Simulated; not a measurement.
AlAsH₆O₂

Input

```
crystal:
  periodic: [false, false, false]
  atoms:
    - {symbol: Al, position_ang: [-0.696492, 0.119768, -0.292289]}
    - {symbol: H, position_ang: [0.067484, -0.848149, -1.498959]}
    - {symbol: O, position_ang: [-0.704711, 1.763073, -0.717911]}
    - {symbol: O, position_ang: [-1.953449, -0.829885, 0.334166]}
    - {symbol: H, position_ang: [0.975880, -0.850385, -0.846036]}
    - {symbol: As, position_ang: [1.533514, -0.282631, 0.749190]}
    - {symbol: H, position_ang: [-1.219233, 2.134888, -1.431759]}
    - {symbol: H, position_ang: [-2.530989, -0.555514, 1.043834]}
    - {symbol: H, position_ang: [2.671732, 0.682560, 0.891715]}
    - {symbol: H, position_ang: [1.856265, -1.333727, 1.767849]}
basis:
  gaussian: {orbitals: def2-TZVPP}
hamiltonian: {xc: pbe0, dispersion: d4}
output: {orbitals: {seedname: orbitals}}
```

Command:

```sh
dft run in.yaml --threads 8 --pin off --events-out ev --progress --plain --max-ram 19148MiB
```

A transition-state structure; geometry: PBE0-D4/def2-TZVP.

Theory: RKS PBE0-D4/def2-TZVPP.

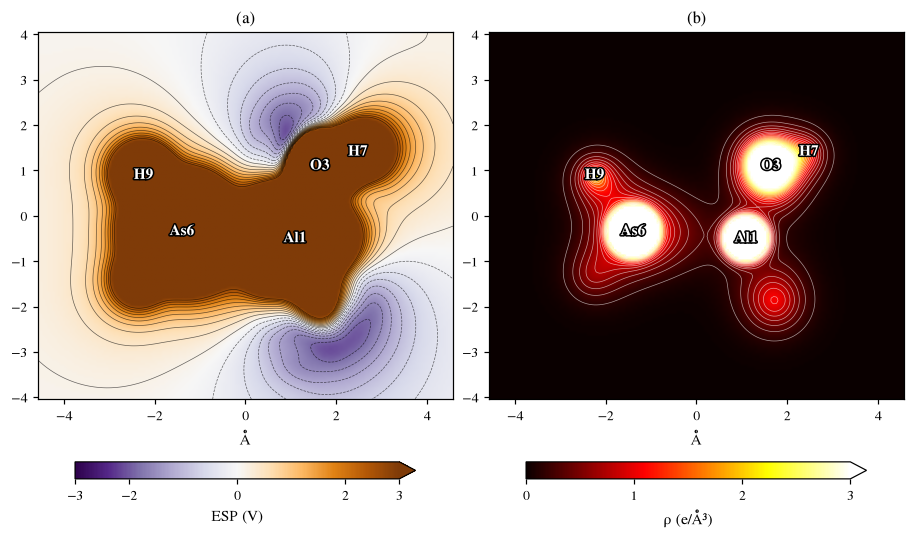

Figure 1. (a) molecular electrostatic potential; (b) total electron density on the plane of atoms Al1, As6 and H9.

Question: Describe what can be read from this map.

Answer: Atoms in the plane: Al, O, As and H.
Al–O (1.70 Å): ρ at the midpoint is about 0.9 e/Å³.
Al–As (2.49 Å): ρ is about 0.43 e/Å³ halfway, with its minimum of 0.3 e/Å³ about 0.9 Å from Al.
O–H (0.96 Å): ρ is about 3.8 e/Å³ halfway.
As–H (1.50 Å): ρ at the midpoint is about 1.2 e/Å³.
In this plane, outside the dense part of the molecule, the potential is most negative (−2.1 V) near O4, which lies off the plane.

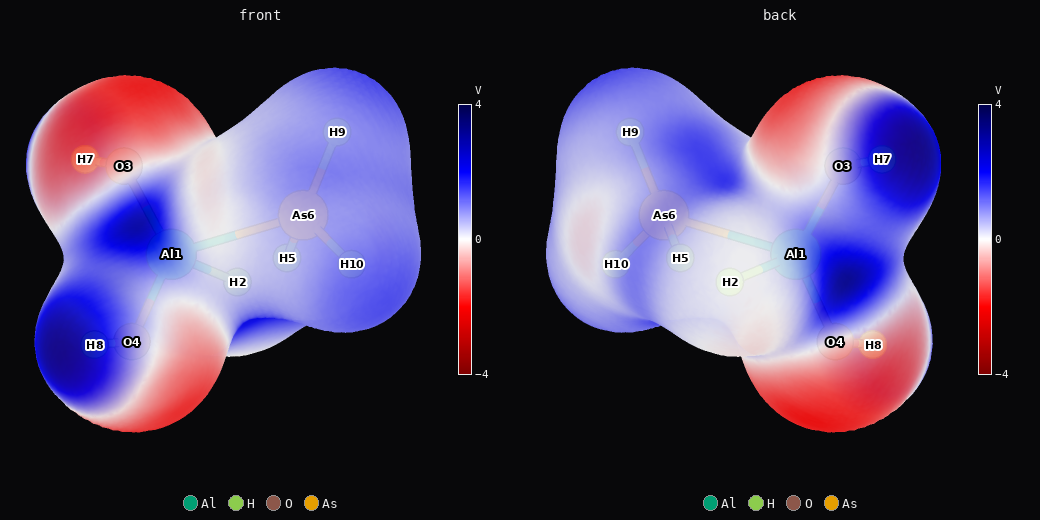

Figure 2. The electrostatic potential painted on the density surface at 0.004 e/bohr³, seen from the front and from behind; the colour scale runs from red (negative) to blue (positive).

Question: Which sites attract a positive test charge, and which a negative one?

Answer: A positive charge is drawn to the negative regions and a negative charge to the positive ones. The most negative region (about −1.8 V) lies over O3 and O4, the most positive (about +3.1 V) over Al1, H7 and H8.

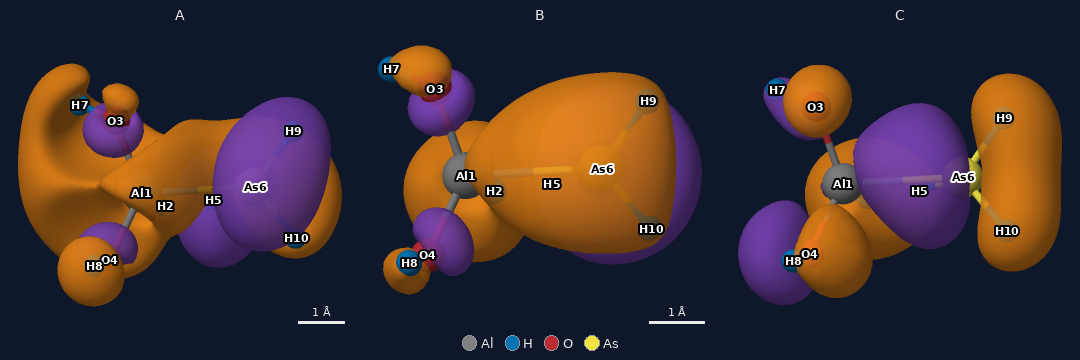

Figure 3. Three frontier orbitals at ±0.06 Å⁻³ᐟ² (orange and purple are the two phases), in no order.

Question: Order the three orbitals by energy and name them.

Answer: C is the HOMO−1 (−8.32 eV). It lies mainly on As6 (about 35 %), O4 (about 20 %), H2 (about 15 %) and Al1 (about 10 %). B is the HOMO (−6.71 eV). It lies mainly on As6 (about 55 %), Al1 (about 15 %), H2 (about 10 %) and H5 (about 10 %). A is the LUMO (−0.51 eV). It lies mainly on Al1 (about 30 %), As6 (about 25 %), H5 (about 15 %), H2 (about 10 %) and O3 (about 5 %).

Question: What is the HOMO–LUMO gap?

Answer: 6.20 eV between the orbital energies.

The PBE0-D4/def2-TZVPP run behind this (10 atoms in its input) took 1.8 s (wall time) on 8 threads of Arm Neoverse V1. The host was shared with other jobs. The program was a development build.
